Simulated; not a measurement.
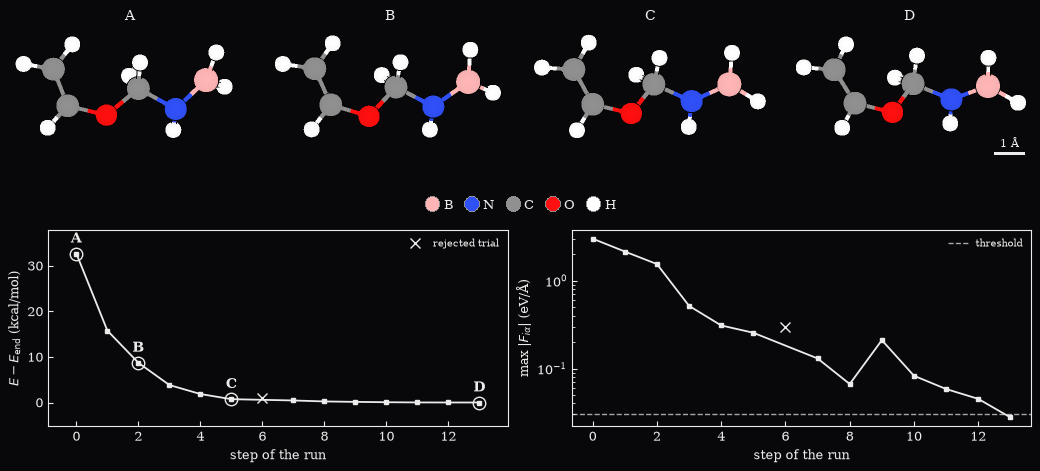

Frames of a relaxation of C₃H₈BNO (coarse preliminary run), marked on the history of the run. Style: ball-and-stick. Shown at a tilt.

The start comes from a force field.

Method: RKS PBE-D4/def2-SVP. (force threshold 0.03 eV/Å; at most 200 steps)

Q: What happens along the run?

A: The largest move after the best rigid fit is that of an H atom, 1.17 Å. By element the largest moves are H 1.17 Å, N 0.73 Å, C 0.43 Å, B 0.39 Å, O 0.24 Å. Near-neighbour distances that change, for instance: B–N 1.490 → 1.402 Å, C–O 1.495 → 1.428 Å, C–H 1.034 → 1.098 Å, B–H 1.176 → 1.215 Å. Bond angles that change, for instance: B–N–C 107.7° → 126.4°, B–N–H 106.9° → 119.9°, C–O–C 126.2° → 116.9°. After 12 accepted moves (13 points after the start) the energy has fallen by 32.7 kcal/mol. The largest force component goes from 3 to 0.028 eV/Å. The line search rejected the trial step at point 6 of the run, counted from 0. From step 0 to 2: an H atom moves most (0.38 Å), energy −24.0 kcal/mol. From step 2 to 5: an H atom moves most (0.60 Å), energy −7.98 kcal/mol. From step 5 to 13: an H atom moves most (0.39 Å), energy −0.73 kcal/mol.

```json
{"step": "0", "E − E(0), kcal/mol": "0.00", "largest force component, eV/Å": "3.0219", "note": ""}
{"step": "1", "E − E(0), kcal/mol": "-16.90", "largest force component, eV/Å": "2.1573", "note": ""}
{"step": "2", "E − E(0), kcal/mol": "-23.96", "largest force component, eV/Å": "1.5522", "note": ""}
{"step": "3", "E − E(0), kcal/mol": "-28.84", "largest force component, eV/Å": "0.5183", "note": ""}
{"step": "4", "E − E(0), kcal/mol": "-30.81", "largest force component, eV/Å": "0.3101", "note": ""}
{"step": "5", "E − E(0), kcal/mol": "-31.94", "largest force component, eV/Å": "0.2560", "note": ""}
{"step": "6", "E − E(0), kcal/mol": "-31.76", "largest force component, eV/Å": "0.2969", "note": "rejected"}
{"step": "7", "E − E(0), kcal/mol": "-32.23", "largest force component, eV/Å": "0.1305", "note": ""}
{"step": "8", "E − E(0), kcal/mol": "-32.44", "largest force component, eV/Å": "0.0667", "note": ""}
{"step": "9", "E − E(0), kcal/mol": "-32.54", "largest force component, eV/Å": "0.2107", "note": ""}
{"step": "10", "E − E(0), kcal/mol": "-32.61", "largest force component, eV/Å": "0.0828", "note": ""}
{"step": "11", "E − E(0), kcal/mol": "-32.66", "largest force component, eV/Å": "0.0585", "note": ""}
{"step": "12", "E − E(0), kcal/mol": "-32.67", "largest force component, eV/Å": "0.0452", "note": ""}
{"step": "13", "E − E(0), kcal/mol": "-32.67", "largest force component, eV/Å": "0.0278", "note": ""}
```

The run behind this (14 atoms in its input) took 15 s of wall time on 4 threads of Intel Xeon Platinum 8488C. Command: `dft run in.yaml --threads 4 --pin off --events-out ev --progress --plain --max-ram 10444MiB`. The host was shared, so the time is rough. The program was a development build.
